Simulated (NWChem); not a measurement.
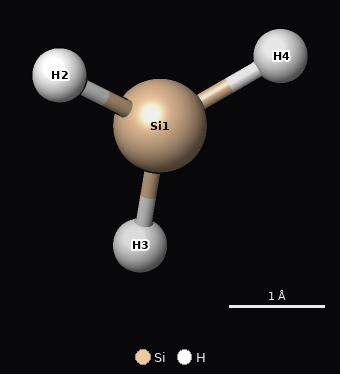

*The structure (ball-and-stick view, seen at a tilt; atoms are numbered from 1 in the order of the input).*

Bond lengths as drawn: H–Si 1.47 Å.

# SiH₃ (charge +1): energy and gradient calculation

- system: SiH₃, charge +1, SMILES [SiH3+]
- method: HF/cc-pVDZ, RHF (NWChem 7.3.0)

The geometry comes from this level: PBE0-D4/def2-TZVP.

### The input
```
start h3si
title "H3Si gradient"
memory stack 880 mb heap 220 mb global 1100 mb
charge 1
geometry units angstroms noautosym nocenter noautoz
  load h3si.xyz
end
basis spherical bse
  * library cc-pVDZ
end
scf
  thresh 1e-08
  maxiter 80
  print medium
end
task scf gradient
```

### File h3si.xyz
```
4
H3Si gradient
Si     0.000000     0.000000     0.000000
H      0.686900     0.675400     1.113000
H     -0.118400    -1.467200    -0.009900
H     -0.568500     0.791700    -1.103100
```

Run as:
```bash
nwchem h3si.nw > h3si.out
```

### What the program printed
```
Northwest Computational Chemistry Package (NWChem) 7.3.0
             --------------------------------------------------------

           Job information
           ---------------

    nwchem branch   = 7.3.0
    use scalapack   = T
    input           = h3si.nw
    prefix          = h3si.
    data base       = ./h3si.db
    status          = startup
    nproc           =        1

           Memory information
           ------------------

    heap     =     28835834 doubles =      220.0 Mbytes
    stack    =    115343359 doubles =      880.0 Mbytes
    global   =    144179200 doubles =     1100.0 Mbytes (distinct from heap & stack)
    total    =    288358393 doubles =     2200.0 Mbytes
    verify   = yes
    hardfail = no

           Directory information
           ---------------------

  0 permanent = .
  0 scratch   = .

                                NWChem Input Module
                                -------------------

                                   H3Si gradient
                                   -------------

 Scaling coordinates for geometry "geometry" by  1.889725989
 (inverse scale =  0.529177249)

                             Geometry "geometry" -> ""
                             -------------------------

 Output coordinates in angstroms (scale by  1.889725989 to convert to a.u.)

  No.       Tag          Charge          X              Y              Z
 ---- ---------------- ---------- -------------- -------------- --------------
    1 Si                  14.0000     0.00000000     0.00000000     0.00000000
    2 H                    1.0000     0.68690000     0.67540000     1.11300000
    3 H                    1.0000    -0.11840000    -1.46720000    -0.00990000
    4 H                    1.0000    -0.56850000     0.79170000    -1.10310000

      Atomic Mass
      -----------

      Si                27.976930
      H                  1.007825

 Effective nuclear repulsion energy (a.u.)      15.7214512258

            Nuclear Dipole moment (a.u.)
            ----------------------------
        X                 Y               Z
 ---------------- ---------------- ----------------
     0.0000000000    -0.0001889726     0.0000000000

            XYZ format geometry
            -------------------
     4
 geometry
 Si                    0.00000000     0.00000000     0.00000000
 H                     0.68690000     0.67540000     1.11300000
 H                    -0.11840000    -1.46720000    -0.00990000
 H                    -0.56850000     0.79170000    -1.10310000

 ==============================================================================
                                internuclear distances
 ------------------------------------------------------------------------------
       center one      |      center two      | atomic units |  angstroms
 ------------------------------------------------------------------------------
    2 H                |   1 Si               |     2.78166  |     1.47199
    3 H                |   1 Si               |     2.78168  |     1.47200
    4 H                |   1 Si               |     2.78169  |     1.47201
 ------------------------------------------------------------------------------
                         number of included internuclear distances:          3
 ==============================================================================

 ==============================================================================
                                 internuclear angles
 ------------------------------------------------------------------------------
        center 1       |       center 2       |       center 3       |  degrees
 ------------------------------------------------------------------------------
    2 H                |   1 Si               |   3 H                |   120.00
    2 H                |   1 Si               |   4 H                |   120.00
    3 H                |   1 Si               |   4 H                |   120.00
 ------------------------------------------------------------------------------
                            number of included internuclear angles:          3
 ==============================================================================

 Summary of "ao basis" -> "" (spherical)
 ------------------------------------------------------------------------------
       Tag                 Description            Shells   Functions and Types
 ---------------- ------------------------------  ------  ---------------------
 *                          cc-pVDZ                   on all atoms

                      Basis "ao basis" -> "ao basis" (spherical)
                      -----
  [basis functions not shown]

 Summary of "ao basis" -> "ao basis" (spherical)
 ------------------------------------------------------------------------------
       Tag                 Description            Shells   Functions and Types
 ---------------- ------------------------------  ------  ---------------------
 Si                         cc-pVDZ                  8       18   4s3p1d
 H                          cc-pVDZ                  3        5   2s1p

                                 NWChem SCF Module
                                 -----------------

                                   H3Si gradient

  ao basis        = "ao basis"
  functions       =    33
  atoms           =     4
  closed shells   =     8
  open shells     =     0
  charge          =   1.00
  wavefunction    = RHF
  input vectors   = atomic
  output vectors  = ./h3si.movecs
  use symmetry    = F
  symmetry adapt  = F

 Summary of "ao basis" -> "ao basis" (spherical)
 ------------------------------------------------------------------------------
       Tag                 Description            Shells   Functions and Types
 ---------------- ------------------------------  ------  ---------------------
 Si                         cc-pVDZ                  8       18   4s3p1d
 H                          cc-pVDZ                  3        5   2s1p

 Forming initial guess at       0.0s

      Superposition of Atomic Density Guess
      -------------------------------------

 Sum of atomic energies:        -290.33310493

 Renormalizing density from      17.00 to     16

      Non-variational initial energy
      ------------------------------

 Total energy =    -279.447283
 1-e energy   =    -407.499570
 2-e energy   =     112.330835
 HOMO         =      -0.813312
 LUMO         =      -0.497842

 Starting SCF solution at       0.2s

 ----------------------------------------------
         Quadratically convergent ROHF

 Convergence threshold     :          1.000E-08
 Maximum no. of iterations :           80
 Final Fock-matrix accuracy:          1.000E-10
 ----------------------------------------------

              iter       energy          gnorm     gmax       time
             ----- ------------------- --------- --------- --------
                 1     -290.2888657918  1.05D+00  3.74D-01      0.3
                 2     -290.3456529392  9.70D-02  3.76D-02      0.4
                 3     -290.3467264059  1.55D-03  6.79D-04      0.8
                 4     -290.3467268232  3.35D-07  1.19D-07      1.5
                 5     -290.3467268232  4.79D-10  2.19D-10      2.0

       Final RHF  results
       ------------------

         Total SCF energy =   -290.346726823247
      One-electron energy =   -428.431355728141
      Two-electron energy =    122.363177679115
 Nuclear repulsion energy =     15.721451225779

        Time for solution =      1.8s

             Final eigenvalues
             -----------------

              1
    1  -69.1245
    2   -6.4697
    3   -4.5764
    4   -4.5727
    5   -4.5727
    6   -0.9893
    7   -0.7736
    8   -0.7736
    9   -0.2455
   10   -0.0832
   11   -0.0541
   12   -0.0541
   13    0.1229
   14    0.1655
   15    0.1655
   16    0.2241
   17    0.2371
   18    0.2371

                       ROHF Final Molecular Orbital Analysis
                       -------------------------------------

 Vector    2  Occ=2.000000D+00  E=-6.469743D+00
              MO Center= -1.8D-08,  2.0D-07, -2.2D-08, r^2= 1.1D-01
   Bfn.  Coefficient  Atom+Function         Bfn.  Coefficient  Atom+Function
  ----- ------------  ---------------      ----- ------------  ---------------
     2      1.004381  1 Si s

 Vector    3  Occ=2.000000D+00  E=-4.576378D+00
              MO Center=  1.5D-08,  2.6D-09, -8.7D-09, r^2= 1.0D-01
   Bfn.  Coefficient  Atom+Function         Bfn.  Coefficient  Atom+Function
  ----- ------------  ---------------      ----- ------------  ---------------
     5      0.867076  1 Si px                 7     -0.494688  1 Si pz

 Vector    4  Occ=2.000000D+00  E=-4.572689D+00
              MO Center=  2.2D-05, -5.6D-05,  4.5D-05, r^2= 1.0D-01
   Bfn.  Coefficient  Atom+Function         Bfn.  Coefficient  Atom+Function
  ----- ------------  ---------------      ----- ------------  ---------------
     6      0.904405  1 Si py                 7      0.336278  1 Si pz
     5      0.261358  1 Si px

 Vector    5  Occ=2.000000D+00  E=-4.572688D+00
              MO Center= -2.2D-05,  5.5D-05, -4.5D-05, r^2= 1.0D-01
   Bfn.  Coefficient  Atom+Function         Bfn.  Coefficient  Atom+Function
  ----- ------------  ---------------      ----- ------------  ---------------
     7      0.801212  1 Si pz                 5      0.424783  1 Si px
     6     -0.420664  1 Si py

 Vector    6  Occ=2.000000D+00  E=-9.893276D-01
              MO Center=  7.0D-06, -1.1D-05,  1.2D-05, r^2= 1.7D+00
   Bfn.  Coefficient  Atom+Function         Bfn.  Coefficient  Atom+Function
  ----- ------------  ---------------      ----- ------------  ---------------
     3      0.501957  1 Si s                  4      0.239365  1 Si s
    19      0.195721  2 H  s                 24      0.195714  3 H  s
    29      0.195714  4 H  s

 Vector    7  Occ=2.000000D+00  E=-7.736158D-01
              MO Center=  5.1D-02,  4.9D-01,  2.3D-02, r^2= 2.0D+00
   Bfn.  Coefficient  Atom+Function         Bfn.  Coefficient  Atom+Function
  ----- ------------  ---------------      ----- ------------  ---------------
    10      0.343137  1 Si pz                19      0.317527  2 H  s
    29     -0.309012  4 H  s                  8      0.195096  1 Si px

 Vector    8  Occ=2.000000D+00  E=-7.736058D-01
              MO Center= -5.1D-02, -4.9D-01, -2.3D-02, r^2= 2.0D+00
   Bfn.  Coefficient  Atom+Function         Bfn.  Coefficient  Atom+Function
  ----- ------------  ---------------      ----- ------------  ---------------
     9      0.393843  1 Si py                24     -0.361734  3 H  s
    29      0.188240  4 H  s                 19      0.173490  2 H  s
    12      0.151794  1 Si py

 Vector    9  Occ=0.000000D+00  E=-2.454922D-01
              MO Center= -2.8D-06,  2.2D-06,  1.7D-06, r^2= 2.7D+00
   Bfn.  Coefficient  Atom+Function         Bfn.  Coefficient  Atom+Function
  ----- ------------  ---------------      ----- ------------  ---------------
    11      0.580375  1 Si px                 8      0.368349  1 Si px
    13     -0.331118  1 Si pz                10     -0.210152  1 Si pz

 Vector   10  Occ=0.000000D+00  E=-8.317213D-02
              MO Center= -1.7D-05,  2.0D-04, -6.6D-05, r^2= 3.8D+00
   Bfn.  Coefficient  Atom+Function         Bfn.  Coefficient  Atom+Function
  ----- ------------  ---------------      ----- ------------  ---------------
     4      1.856418  1 Si s                 20     -0.890374  2 H  s
    25     -0.890003  3 H  s                 30     -0.890532  4 H  s
     3      0.292238  1 Si s                 19     -0.187783  2 H  s
    24     -0.187729  3 H  s                 29     -0.187807  4 H  s

 Vector   11  Occ=0.000000D+00  E=-5.407828D-02
              MO Center=  5.6D-03,  3.7D-01, -4.0D-02, r^2= 3.8D+00
   Bfn.  Coefficient  Atom+Function         Bfn.  Coefficient  Atom+Function
  ----- ------------  ---------------      ----- ------------  ---------------
    12      1.668731  1 Si py                25      1.376650  3 H  s
    20     -0.766670  2 H  s                 30     -0.609209  4 H  s
    11      0.189693  1 Si px                 9      0.182471  1 Si py
    24      0.159187  3 H  s

 Vector   12  Occ=0.000000D+00  E=-5.406376D-02
              MO Center= -5.5D-03, -3.7D-01,  4.0D-02, r^2= 3.8D+00
   Bfn.  Coefficient  Atom+Function         Bfn.  Coefficient  Atom+Function
  ----- ------------  ---------------      ----- ------------  ---------------
    13      1.459001  1 Si pz                30      1.237480  4 H  s
    20     -1.146772  2 H  s                 11      0.818012  1 Si px
    12     -0.187154  1 Si py                15     -0.168788  1 Si d -1
    10      0.159508  1 Si pz

 Vector   13  Occ=0.000000D+00  E= 1.228696D-01
              MO Center=  1.7D-05,  1.4D-05,  2.3D-05, r^2= 3.7D+00
   Bfn.  Coefficient  Atom+Function         Bfn.  Coefficient  Atom+Function
  ----- ------------  ---------------      ----- ------------  ---------------
     4     -1.577742  1 Si s                  3      1.461935  1 Si s
     2      0.870026  1 Si s                 17     -0.259344  1 Si d  1
    18     -0.225936  1 Si d  2              19      0.204681  2 H  s
    24      0.204675  3 H  s                 29      0.204677  4 H  s

 Vector   14  Occ=0.000000D+00  E= 1.655346D-01
              MO Center=  1.6D-02,  4.4D-01, -3.1D-02, r^2= 4.5D+00
   Bfn.  Coefficient  Atom+Function         Bfn.  Coefficient  Atom+Function
  ----- ------------  ---------------      ----- ------------  ---------------
    10      0.854396  1 Si pz                30      0.653494  4 H  s
    20     -0.621232  2 H  s                  8      0.480702  1 Si px
    13     -0.480081  1 Si pz                11     -0.270104  1 Si px
    29     -0.197517  4 H  s                 19      0.187755  2 H  s
     7      0.170265  1 Si pz

 Vector   15  Occ=0.000000D+00  E= 1.655386D-01
              MO Center= -1.6D-02, -4.4D-01,  3.1D-02, r^2= 4.5D+00
   Bfn.  Coefficient  Atom+Function         Bfn.  Coefficient  Atom+Function
  ----- ------------  ---------------      ----- ------------  ---------------
     9      0.978152  1 Si py                25      0.735969  3 H  s
    12     -0.549634  1 Si py                20     -0.395946  2 H  s
    30     -0.340012  4 H  s                 24     -0.222439  3 H  s
     6      0.194927  1 Si py

 Vector   16  Occ=0.000000D+00  E= 2.241286D-01
              MO Center= -1.4D-06,  2.2D-06,  1.6D-06, r^2= 3.6D+00
   Bfn.  Coefficient  Atom+Function         Bfn.  Coefficient  Atom+Function
  ----- ------------  ---------------      ----- ------------  ---------------
     8      1.066740  1 Si px                11     -0.977520  1 Si px
    10     -0.608600  1 Si pz                13      0.557698  1 Si pz
     5      0.199502  1 Si px

 Vector   17  Occ=0.000000D+00  E= 2.371394D-01
              MO Center=  1.1D-03,  3.2D-02, -2.5D-03, r^2= 1.8D+00
   Bfn.  Coefficient  Atom+Function         Bfn.  Coefficient  Atom+Function
  ----- ------------  ---------------      ----- ------------  ---------------
    16      0.720931  1 Si d  0              17      0.495509  1 Si d  1
    18     -0.404239  1 Si d  2

 Vector   18  Occ=0.000000D+00  E= 2.371421D-01
              MO Center= -1.1D-03, -3.2D-02,  2.5D-03, r^2= 1.8D+00
   Bfn.  Coefficient  Atom+Function         Bfn.  Coefficient  Atom+Function
  ----- ------------  ---------------      ----- ------------  ---------------
    14      0.828416  1 Si d -2              15     -0.479549  1 Si d -1
    18      0.151342  1 Si d  2

 Vector   19  Occ=0.000000D+00  E= 3.683229D-01
              MO Center=  1.8D-03,  8.9D-02, -8.8D-03, r^2= 4.3D+00
   Bfn.  Coefficient  Atom+Function         Bfn.  Coefficient  Atom+Function
  ----- ------------  ---------------      ----- ------------  ---------------
    12      2.197534  1 Si py                25      2.167471  3 H  s
    20     -1.199763  2 H  s                 30     -0.969156  4 H  s
    16      0.645887  1 Si d  0              18      0.610280  1 Si d  2
     9     -0.508439  1 Si py                17     -0.426159  1 Si d  1
    24     -0.254954  3 H  s                 11      0.244701  1 Si px

 Vector   20  Occ=0.000000D+00  E= 3.683338D-01
              MO Center= -1.8D-03, -8.8D-02,  8.7D-03, r^2= 4.3D+00
   Bfn.  Coefficient  Atom+Function         Bfn.  Coefficient  Atom+Function
  ----- ------------  ---------------      ----- ------------  ---------------
    30      1.944304  4 H  s                 13      1.920959  1 Si pz
    20     -1.810884  2 H  s                 11      1.077802  1 Si px
    15      0.856982  1 Si d -1              14      0.486642  1 Si d -2
    10     -0.444397  1 Si pz                 8     -0.249340  1 Si px
    12     -0.236187  1 Si py                29     -0.228703  4 H  s

 Vector   21  Occ=0.000000D+00  E= 3.840808D-01
              MO Center=  1.6D-05, -3.7D-04,  7.1D-05, r^2= 4.6D+00
   Bfn.  Coefficient  Atom+Function         Bfn.  Coefficient  Atom+Function
  ----- ------------  ---------------      ----- ------------  ---------------
     4      4.323235  1 Si s                  3     -1.588964  1 Si s
    20     -1.560934  2 H  s                 25     -1.561866  3 H  s
    30     -1.560596  4 H  s                  2     -1.004786  1 Si s
    17     -0.623004  1 Si d  1              18     -0.543049  1 Si d  2
    19      0.198943  2 H  s                 24      0.199041  3 H  s

 Vector   22  Occ=0.000000D+00  E= 6.003456D-01
              MO Center= -1.2D-05, -9.8D-05, -7.7D-06, r^2= 2.8D+00
   Bfn.  Coefficient  Atom+Function         Bfn.  Coefficient  Atom+Function
  ----- ------------  ---------------      ----- ------------  ---------------
    19      0.776227  2 H  s                 24      0.776307  3 H  s
    29      0.776245  4 H  s                 17      0.593324  1 Si d  1
    20     -0.555156  2 H  s                 25     -0.555296  3 H  s
    30     -0.555150  4 H  s                  4      0.516723  1 Si s
    18      0.516882  1 Si d  2               3     -0.370381  1 Si s

 center of mass
 --------------
 x =   0.00000000 y =  -0.00000614 z =   0.00000000

 moments of inertia (a.u.)
 ------------------
          20.483129013771          -0.675056156645          -5.012713341232
          -0.675056156645          11.749821564258           0.385377410078
          -5.012713341232           0.385377410078          14.556807555613

  Mulliken analysis of the total density
  --------------------------------------

    Atom       Charge   Shell Charges
 -----------   ------   -------------------------------------------------------
    1 Si  14    13.20   2.00  2.01  0.87  0.41  6.00  1.27  0.48  0.15
    2 H    1     0.93   0.69  0.23  0.02
    3 H    1     0.93   0.69  0.23  0.02
    4 H    1     0.93   0.69  0.23  0.02

       Multipole analysis of the density wrt the origin
       ------------------------------------------------

     L   x y z        total         open         nuclear
     -   - - -        -----         ----         -------
     0   0 0 0      1.000000      0.000000     17.000000

     1   1 0 0     -0.000002      0.000000      0.000000
     1   0 1 0      0.000038      0.000000     -0.000189
     1   0 0 1     -0.000005      0.000000      0.000000

     2   2 0 0     -7.320791      0.000000      2.889143
     2   1 1 0     -0.085389      0.000000      0.669815
     2   1 0 1     -0.633715      0.000000      4.973793
     2   0 2 0     -8.425157      0.000000     11.554642
     2   0 1 1      0.048677      0.000000     -0.382385
     2   0 0 2     -8.069997      0.000000      8.769451

                              NWChem Gradients Module
                              -----------------------

                                   H3Si gradient

  wavefunction    =   RHF

                         RHF ENERGY GRADIENTS

    atom               coordinates                        gradient
                 x          y          z           x          y          z
   1 Si      0.000000   0.000000   0.000000    0.000002   0.000007   0.000004
   2 H       1.298053   1.276321   2.103265    0.001185   0.001161   0.001921
   3 H      -0.223744  -2.772606  -0.018708   -0.000204  -0.002533  -0.000016
   4 H      -1.074309   1.496096  -2.084557   -0.000984   0.001365  -0.001908

                 ----------------------------------------
                 |  Time  |  1-e(secs)   |  2-e(secs)   |
                 ----------------------------------------
                 |  CPU   |       0.00   |       0.41   |
                 ----------------------------------------
                 |  WALL  |       0.00   |       0.41   |
                 ----------------------------------------

 Task  times  cpu:        2.4s     wall:        2.4s
 Total times  cpu:        2.4s     wall:        2.4s
```

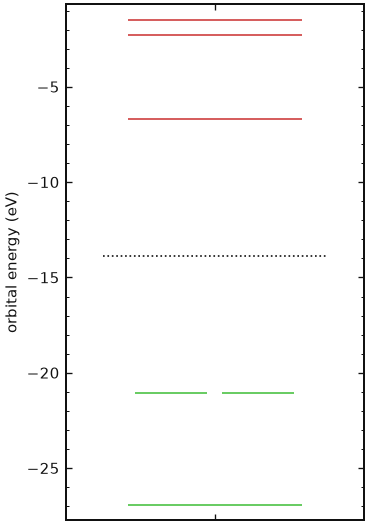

*Orbital energies near the frontier; the dotted line parts filled from empty levels, and levels within 0.02 eV of each other stand side by side.*

Highest filled −21.05 eV, lowest empty −6.68 eV, 14.37 eV apart.

### Results in brief

- outcome: converged
- total energy: −290.346727 hartree
- basis functions: 33
- largest force: 0.131 eV/Å
- HOMO: −21.05 eV
- LUMO: −6.68 eV
- hardware: 1 thread of Intel Xeon (Granite Rapids), 16 GiB of memory available, shared host
- wall time: 3 s
- peak memory: 0.099 GiB
